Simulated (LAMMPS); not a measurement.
# From melt to solid: amorphous Si₃Ge₅

72 atoms are held at 3500 K as a melt and then, over the shaded 160 ps, cooled to 300 K at 20 K/ps at fixed volume, with Tersoff's potential (1989) in LAMMPS; the cell has 4.12 g/cm³. The cell is annealed at 800 K afterwards. Dots are single snapshots, and so few atoms make the temperature jump about.

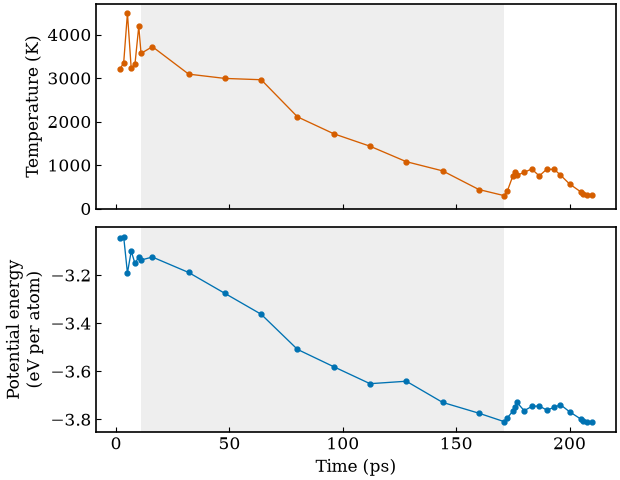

From the melt to the end the potential energy falls by 0.67 eV per atom. Atoms that swing about fixed places lose 3/2 k_B of it for each kelvin, 0.44 eV from the mean 3759 K of the melt to 318 K; the other 0.23 eV goes with the change of structure, and with the wider swings of a melt. 20 K/ps is 2 × 10¹³ K/s, far faster than a laboratory can cool a melt.

Values given without a source come from calculations.

Measured cost: 30 s on 1 thread of Arm Neoverse V1, shared host (LAMMPS, preparing the cell, Si3Ge5, 72 atoms).
